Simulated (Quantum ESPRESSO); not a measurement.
**MgHgSe2 (invented, CuAu-ordered zincblende type): band edges, effective masses and transport**

How do electrons and holes move in MgHgSe2 (invented, CuAu-ordered zincblende type)? Find the band edges, their curvature and the transport coefficients against doping.

Program: Quantum ESPRESSO 7.5. Level of theory: DFT PBE, scalar-relativistic, plane waves, GBRV ultrasoft pseudopotentials. Results are calculated unless marked as measured.

**1. Starting point**

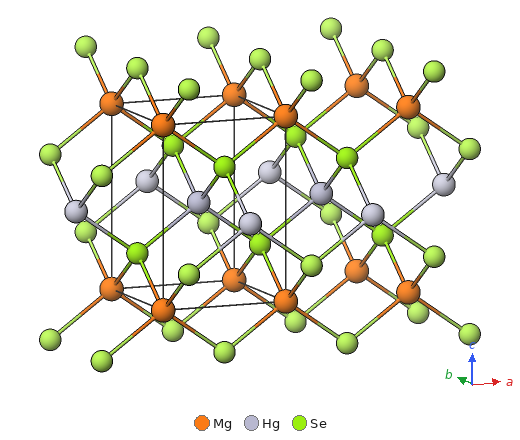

The cell as given, slightly off an axis (magnesium orange, mercury light grey, selenium green). 2×1×1 cells are drawn. Some periodic images of atoms are drawn too.

Structure file:

```cif
data_structure
_symmetry_space_group_name_H-M 'P 1'
_symmetry_Int_Tables_number 1
_cell_length_a 4.1723
_cell_length_b 4.1723
_cell_length_c 5.9005
_cell_angle_alpha 90.000
_cell_angle_beta 90.000
_cell_angle_gamma 90.000
_cell_volume 102.72
loop_
_atom_site_label
_atom_site_type_symbol
_atom_site_fract_x
_atom_site_fract_y
_atom_site_fract_z
_atom_site_occupancy
Mg1 Mg 0.00000 0.00000 0.00000 1
Hg2 Hg 0.50000 0.50000 0.50000 1
Se3 Se 0.00000 0.50000 0.25000 1
Se4 Se 0.50000 0.00000 0.75000 1
```

**2. A first look on a coarse mesh**

A cheap first run: it tells metal from semiconductor and sets the mesh and the occupations of what follows.

probe.in reads:

```
&CONTROL
  calculation = 'scf'
  prefix      = 'x'
  outdir      = './tmp'
  pseudo_dir  = './pseudo'
  tprnfor     = .true.
  tstress     = .true.
  verbosity   = 'high'
/
&SYSTEM
  ibrav       = 0
  nat         = 4
  ntyp        = 3
  ecutwfc     = 45.0
  ecutrho     = 270.0
  occupations = 'smearing'
  smearing    = 'gaussian'
  degauss     = 0.01
/
&ELECTRONS
  conv_thr         = 1.0d-07
  mixing_beta      = 0.7
  electron_maxstep = 100
/
ATOMIC_SPECIES
 Mg     24.3050  Mg.upf
 Hg    200.5920  Hg.upf
 Se     78.9710  Se.upf
CELL_PARAMETERS angstrom
     4.172300000    0.000000000    0.000000000
     0.000000000    4.172300000    0.000000000
     0.000000000    0.000000000    5.900520000
ATOMIC_POSITIONS crystal
 Mg     0.000000000   0.000000000   0.000000000
 Hg     0.500000000   0.500000000   0.500000000
 Se     0.000000000   0.500000000   0.250000000
 Se     0.500000000   0.000000000   0.750000000
K_POINTS automatic
 4 4 4 0 0 0
```

On the command line:

```bash
$ OMP_NUM_THREADS=1 mpirun -n 4 pw.x -nk 4 -in probe.in > probe.out
```

Log:

```text
Program PWSCF v.7.5

     This program is part of the open-source Quantum ESPRESSO suite
     for quantum simulation of materials; please cite
         "P. Giannozzi et al., J. Phys.:Condens. Matter 21 395502 (2009);
         "P. Giannozzi et al., J. Phys.:Condens. Matter 29 465901 (2017);
         "P. Giannozzi et al., J. Chem. Phys. 152 154105 (2020);
     in publications or presentations arising from this work. More details at

     Message from routine setup:
     using ibrav=0 with symmetry is DISCOURAGED, use correct ibrav instead

     G-vector sticks info
     --------------------
     sticks:   dense  smooth     PW     G-vecs:    dense   smooth      PW
     Sum        1353     885    261                51915    28315    4575

     Using Slab Decomposition

     bravais-lattice index     =            0
     lattice parameter (alat)  =       7.8845  a.u.
     unit-cell volume          =     693.1671 (a.u.)^3
     number of atoms/cell      =            4
     number of atomic types    =            3
     number of electrons       =        34.00
     number of Kohn-Sham states=           21
     kinetic-energy cutoff     =      45.0000  Ry
     charge density cutoff     =     270.0000  Ry
     scf convergence threshold =      1.0E-07
     mixing beta               =       0.7000
     number of iterations used =            8  plain     mixing
     Exchange-correlation= SLA  PW   PBE  PBE
                           (   1   4   3   4   0   0   0)

     celldm(1)=   7.884504  celldm(2)=   0.000000  celldm(3)=   0.000000
     celldm(4)=   0.000000  celldm(5)=   0.000000  celldm(6)=   0.000000

     crystal axes: (cart. coord. in units of alat)
               a(1) = (   1.000000   0.000000   0.000000 )
               a(2) = (   0.000000   1.000000   0.000000 )
               a(3) = (   0.000000   0.000000   1.414213 )

     reciprocal axes: (cart. coord. in units 2 pi/alat)
               b(1) = (  1.000000  0.000000  0.000000 )
               b(2) = (  0.000000  1.000000  0.000000 )
               b(3) = (  0.000000  0.000000  0.707107 )

     PseudoPot. # 1 for Mg read from file:
     ./pseudo/Mg.upf
     Pseudo is Ultrasoft, Zval = 10.0
     Using radial grid of  821 points,  7 beta functions with:
                l(1) =   0
                l(2) =   0
                l(3) =   0
                l(4) =   1
                l(5) =   1
                l(6) =   2
                l(7) =   2
     Q(r) pseudized with  8 coefficients,  rinner =    1.200   1.200   1.200
                                                       1.200   1.200

     PseudoPot. # 2 for Hg read from file:
     ./pseudo/Hg.upf
     Pseudo is Ultrasoft + core correction, Zval = 12.0
     Using radial grid of  985 points,  6 beta functions with:
                l(1) =   0
                l(2) =   0
                l(3) =   1
                l(4) =   1
                l(5) =   2
                l(6) =   2
     Q(r) pseudized with  8 coefficients,  rinner =    2.000   2.000   2.000
                                                       2.000   2.000

     PseudoPot. # 3 for Se read from file:
     ./pseudo/Se.upf
     Pseudo is Ultrasoft + core correction, Zval =  6.0
     Using radial grid of  877 points,  6 beta functions with:
                l(1) =   0
                l(2) =   0
                l(3) =   1
                l(4) =   1
                l(5) =   2
                l(6) =   2
     Q(r) pseudized with  8 coefficients,  rinner =    1.300   1.300   1.300
                                                       1.300   1.300

     atomic species   valence    mass     pseudopotential
     Mg               10.00    24.30500     Mg( 1.00)
     Hg               12.00   200.59200     Hg( 1.00)
     Se                6.00    78.97100     Se( 1.00)

      8 Sym. Ops. (no inversion) found

                                    s                        frac. trans.

      isym =  1     identity

 cryst.   s( 1) = (     1          0          0      )
                  (     0          1          0      )
                  (     0          0          1      )

 cart.    s( 1) = (  1.0000000  0.0000000  0.0000000 )
                  (  0.0000000  1.0000000  0.0000000 )
                  (  0.0000000  0.0000000  1.0000000 )

      isym =  2     180 deg rotation - cart. axis [0,0,1]

 cryst.   s( 2) = (    -1          0          0      )
                  (     0         -1          0      )
                  (     0          0          1      )

 cart.    s( 2) = ( -1.0000000  0.0000000  0.0000000 )
                  (  0.0000000 -1.0000000  0.0000000 )
                  (  0.0000000  0.0000000  1.0000000 )

      isym =  3     180 deg rotation - cart. axis [1,1,0]

 cryst.   s( 3) = (     0          1          0      )
                  (     1          0          0      )
                  (     0          0         -1      )

 cart.    s( 3) = (  0.0000000  1.0000000  0.0000000 )
                  (  1.0000000  0.0000000  0.0000000 )
                  (  0.0000000  0.0000000 -1.0000000 )

      isym =  4     180 deg rotation - cart. axis [1,-1,0]

 cryst.   s( 4) = (     0         -1          0      )
                  (    -1          0          0      )
                  (     0          0         -1      )

 cart.    s( 4) = (  0.0000000 -1.0000000  0.0000000 )
                  ( -1.0000000  0.0000000  0.0000000 )
                  (  0.0000000  0.0000000 -1.0000000 )

      isym =  5     inv. 180 deg rotation - cart. axis [0,1,0]

 cryst.   s( 5) = (     1          0          0      )
[...]
cart.    s( 5) = (  1.0000000  0.0000000  0.0000000 )
[...]
isym =  6     inv. 180 deg rotation - cart. axis [1,0,0]

 cryst.   s( 6) = (    -1          0          0      )
[...]
cart.    s( 6) = ( -1.0000000  0.0000000  0.0000000 )
[...]
isym =  7     inv.  90 deg rotation - cart. axis [0,0,-1]

 cryst.   s( 7) = (     0          1          0      )
                  (    -1          0          0      )
                  (     0          0         -1      )

 cart.    s( 7) = (  0.0000000 -1.0000000  0.0000000 )
                  (  1.0000000  0.0000000  0.0000000 )
                  (  0.0000000  0.0000000 -1.0000000 )

      isym =  8     inv.  90 deg rotation - cart. axis [0,0,1]

 cryst.   s( 8) = (     0         -1          0      )
                  (     1          0          0      )
                  (     0          0         -1      )

 cart.    s( 8) = (  0.0000000  1.0000000  0.0000000 )
                  ( -1.0000000  0.0000000  0.0000000 )
[...]
k = 0.0000-0.5000 0.1768 (  3540 PWs)   bands (ev):

[...]
4.9817   8.1394   9.6914  11.1928  11.8439

     occupation numbers
[...]
1.0000   0.0000   0.0000   0.0000   0.0000

          k = 0.0000-0.5000-0.3536 (  3544 PWs)   bands (ev):

[...]
occupation numbers
[...]
k = 0.2500 0.2500 0.0000 (  3516 PWs)   bands (ev):

[...]
occupation numbers
[...]
k = 0.2500 0.2500 0.1768 (  3537 PWs)   bands (ev):

[...]
occupation numbers
[...]
k = 0.2500 0.2500-0.3536 (  3560 PWs)   bands (ev):

[...]
occupation numbers
[...]
k = 0.2500-0.5000 0.0000 (  3542 PWs)   bands (ev):

[...]
occupation numbers
[...]
k = 0.2500-0.5000 0.1768 (  3540 PWs)   bands (ev):

[...]
occupation numbers
[...]
k = 0.2500-0.5000-0.3536 (  3524 PWs)   bands (ev):

[...]
4.3479   9.0649  10.4346  10.7245  11.0491

     occupation numbers
[...]
1.0000   0.0000   0.0000   0.0000   0.0000

          k =-0.5000-0.5000 0.0000 (  3512 PWs)   bands (ev):

[...]
3.6370   8.2521   8.5719   8.5719  10.3901

     occupation numbers
[...]
1.0000   0.0000   0.0000   0.0000   0.0000

          k =-0.5000-0.5000 0.1768 (  3524 PWs)   bands (ev):

   -69.5665 -36.3402 -36.3402 -36.3381  -6.6917  -6.6917  -1.0614  -0.9604
    -0.8519  -0.5140  -0.5140   0.3241   2.1604   3.2144   3.3015   3.3015
     3.4184   9.1210   9.3302   9.3302  10.9270

     occupation numbers
     1.0000   1.0000   1.0000   1.0000   1.0000   1.0000   1.0000   1.0000
     1.0000   1.0000   1.0000   1.0000   1.0000   1.0000   1.0000   1.0000
     1.0000   0.0000   0.0000   0.0000   0.0000

          k =-0.5000-0.5000-0.3536 (  3536 PWs)   bands (ev):

   -69.5665 -36.3402 -36.3402 -36.3381  -6.6919  -6.6919  -1.0360  -0.9649
    -0.8075  -0.4764  -0.4764   0.4044   2.0927   2.8347   3.1100   3.1100
     3.3969  10.2825  10.5990  10.5990  11.8432

     occupation numbers
     1.0000   1.0000   1.0000   1.0000   1.0000   1.0000   1.0000   1.0000
     1.0000   1.0000   1.0000   1.0000   1.0000   1.0000   1.0000   1.0000
     1.0000   0.0000   0.0000   0.0000   0.0000

     the Fermi energy is     5.9491 ev

!    total energy              =    -320.48955022 Ry
     estimated scf accuracy    <       0.00000008 Ry
     smearing contrib. (-TS)   =      -0.00000015 Ry
     internal energy E=F+TS    =    -320.48955007 Ry

     The total energy is F=E-TS. E is the sum of the following terms:
     one-electron contribution =    -141.25232953 Ry
     hartree contribution      =      84.88723043 Ry
     xc contribution           =    -115.62110890 Ry
     ewald contribution        =    -148.50334207 Ry

     convergence has been achieved in   7 iterations

     Forces acting on atoms (cartesian axes, Ry/au):

     atom    1 type  1   force =     0.00000000    0.00000000    0.00000000
     atom    2 type  2   force =     0.00000000    0.00000000    0.00000000
     atom    3 type  3   force =     0.00000000    0.00000000   -0.04129920
     atom    4 type  3   force =     0.00000000    0.00000000    0.04129920
     The non-local contrib.  to forces
     atom    1 type  1   force =     0.00000000    0.00000000    0.00000000
     atom    2 type  2   force =     0.00000000    0.00000000    0.00000000
     atom    3 type  3   force =     0.00000000    0.00000000    0.06935099
     atom    4 type  3   force =     0.00000000    0.00000000   -0.06935099
     The ionic contribution  to forces
     atom    1 type  1   force =     0.00000000   -0.00000000   -0.00000000
     atom    2 type  2   force =     0.00000000   -0.00000000    0.00000000
     atom    3 type  3   force =    -0.00000000   -0.00000000   -0.91059438
     atom    4 type  3   force =    -0.00000000   -0.00000000    0.91059438
     The local contribution  to forces
     atom    1 type  1   force =    -0.00000000    0.00000000   -0.00000000
     atom    2 type  2   force =     0.00000000    0.00000000    0.00000000
     atom    3 type  3   force =     0.00000000    0.00000000    0.80969792
     atom    4 type  3   force =    -0.00000000   -0.00000000   -0.80969792
     The core correction contribution to forces
[...]
The Hubbard contrib.    to forces
     atom    1 type  1   force =     0.00000000    0.00000000    0.00000000
     atom    2 type  2   force =     0.00000000    0.00000000    0.00000000
     atom    3 type  3   force =     0.00000000    0.00000000    0.00000000
     atom    4 type  3   force =     0.00000000    0.00000000    0.00000000
     The SCF correction term to forces
     atom    1 type  1   force =     0.00000000   -0.00000000    0.00000000
     atom    2 type  2   force =     0.00000000    0.00000000    0.00000000
     atom    3 type  3   force =    -0.00000000    0.00000000   -0.00018403
     atom    4 type  3   force =     0.00000000   -0.00000000    0.00018403

     Total force =     0.058406     Total SCF correction =     0.000260

     Computing stress (Cartesian axis) and pressure

          total   stress  (Ry/bohr**3)                   (kbar)     P=       72.56
   0.00050606  -0.00000000   0.00000000           74.44       -0.00        0.00
  -0.00000000   0.00050606   0.00000000           -0.00       74.44        0.00
   0.00000000   0.00000000   0.00046764            0.00        0.00       68.79

     kinetic stress (kbar)   7208.93     -0.00      0.00
                               -0.00   7208.93      0.00
                                0.00      0.00   7197.48

     local   stress (kbar)  -2853.42      0.00     -0.00
                                0.00  -2853.42      0.00
                               -0.00      0.00  -2675.44

     nonloc. stress (kbar)   3556.67     -0.00      0.00
                               -0.00   3556.67      0.00
                                0.00      0.00   3550.90

     hartree stress (kbar)   6024.87      0.00      0.00
                                0.00   6024.87     -0.00
                                0.00     -0.00   5965.16

     exc-cor stress (kbar)  12627.22     -0.00     -0.00
                               -0.00  12627.22      0.00
                               -0.00      0.00  12627.17

     corecor stress (kbar) -16020.41     -0.00     -0.00
                               -0.00 -16020.41      0.00
                               -0.00      0.00 -16019.70

     ewald   stress (kbar) -10469.42      0.00      0.00
                                0.00 -10469.42      0.00
                                0.00      0.00 -10576.79

     hubbard stress (kbar)      0.00      0.00      0.00
                                0.00      0.00      0.00
                                0.00      0.00      0.00

     DFT-D   stress (kbar)      0.00      0.00      0.00
[...]
XDM     stress (kbar)      0.00      0.00      0.00
[...]
dft-nl  stress (kbar)      0.00      0.00      0.00
                                0.00      0.00      0.00
                                0.00      0.00      0.00

     TS-vdW  stress (kbar)      0.00      0.00      0.00
                                0.00      0.00      0.00
                                0.00      0.00      0.00

     MDB     stress (kbar)      0.00      0.00      0.00
                                0.00      0.00      0.00
                                0.00      0.00      0.00

     3D-RISM stress (kbar)      0.00      0.00      0.00
                                0.00      0.00      0.00
                                0.00      0.00      0.00

     Writing all to output data dir ./tmp/x.save/ :
     XML data file, charge density, pseudopotentials, collected wavefunctions

   JOB DONE.
```

Elapsed: 12 s, on 4 MPI ranks of Intel Xeon Platinum 8488C (Sapphire Rapids), shared host; peak memory 0.13 GiB; 48 s of CPU time.

A gap read on the k-mesh alone can miss the band edges.

Numbers from this step:

- free energy: -4360.4825 eV
- energy per atom: -1090.1206 eV
- volume per atom: 25.68 Å³
- pressure: 7.256 GPa
- gap on the ground-state mesh: 0.7404 eV

Force by atom:

| atom | x (eV/Å) | y (eV/Å) | z (eV/Å) | size |
| --- | --- | --- | --- | --- |
| Mg1 | 0.00 | 0.00 | 0.00 | 0.00 |
| Hg2 | 0.00 | 0.00 | 0.00 | 0.00 |
| Se3 | 0.00 | 0.00 | -1.06 | 1.06 |
| Se4 | 0.00 | 0.00 | 1.06 | 1.06 |

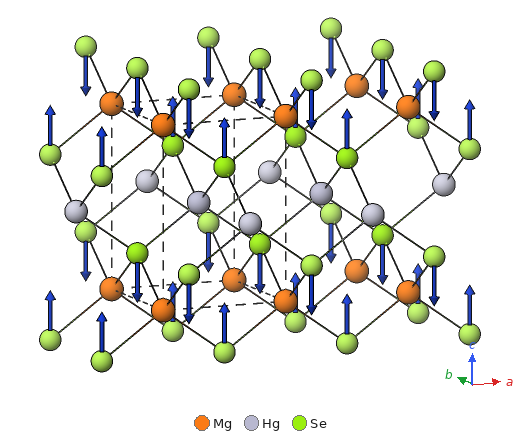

Force as arrows, the longest 1.06 eV/Å. 2×1×1 cells are drawn. Some periodic images of atoms are drawn too.

The cell starts compressed (7.3 GPa), and the mesh shows a gap of 0.74 eV.

[end of part 1 of 7]

[Launcher and loader lines and one remark on files are left out of these logs.]

[Logs are printed without paths, hosts, clocks, repeated set-up lines and the standing remarks that a program may print on its own settings, such as how far it seeks lower states.]

[Hosts, paths, dates, database ids (printed as entryN), source tags and the programs' standing remarks are cut or masked in the printed files.]
